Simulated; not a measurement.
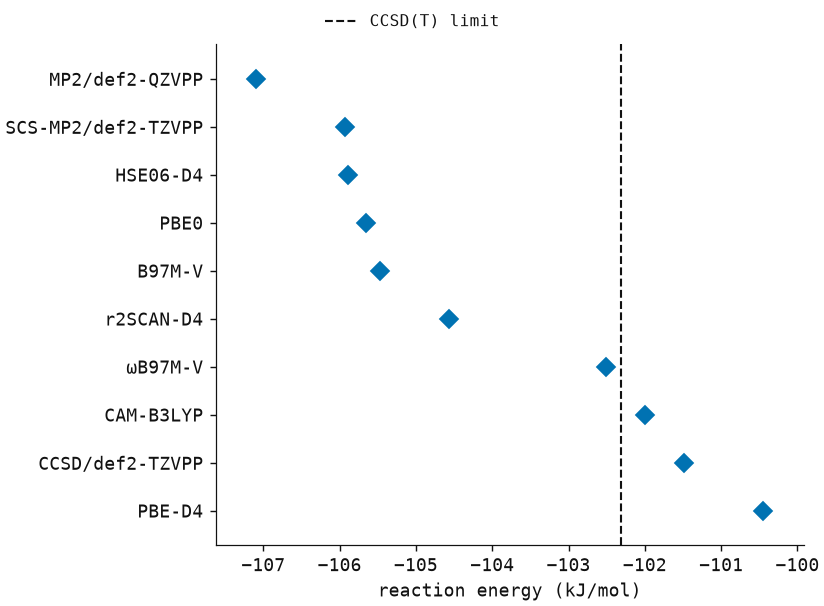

Electronic reaction energy of CH₄BrFGe (F[CH2][GeH2][Br]) + HBr (Br) → GeH₂Br₂ ([Br][GeH2][Br]) + CH₃F (CF) (SMILES in brackets) at several levels (functionals in def2-TZVPP unless a basis is named), isolated molecules at PBE0-D4 triple-zeta geometries, minima by their frequencies, no zero-point or thermal terms. The line is frozen-core CCSD(T) at the basis limit (MP2 extrapolated from triple and quadruple zeta, plus CCSD(T) less MP2 in a smaller set). No dispersion term is added to PBE0 and CAM-B3LYP. The distance of MP2/def2-QZVPP, SCS-MP2/def2-TZVPP and CCSD/def2-TZVPP to the limit includes basis error.

Question: Which level comes closest to the line (CCSD(T) limit), and which misses most?

Answer: Closest ωB97M-V (−102.5 kJ/mol), against −102.3 kJ/mol; farthest MP2/def2-QZVPP (−107.1 kJ/mol).

Question: What do zero-point energy and temperature add?

Answer: Zero-point change 11.8 kJ/mol; at 298.15 K and 1 bar the CCSD(T) limit plus thermal terms gives an enthalpy of reaction of −92.4 and a free energy of −92.3 kJ/mol (harmonic PBE0-D4 modes, ideal gas).

Note: no scalar relativity up to krypton; outer-core shells are correlated without core-valence functions, which makes the correlated values less sure; one conformer of each flexible molecule.
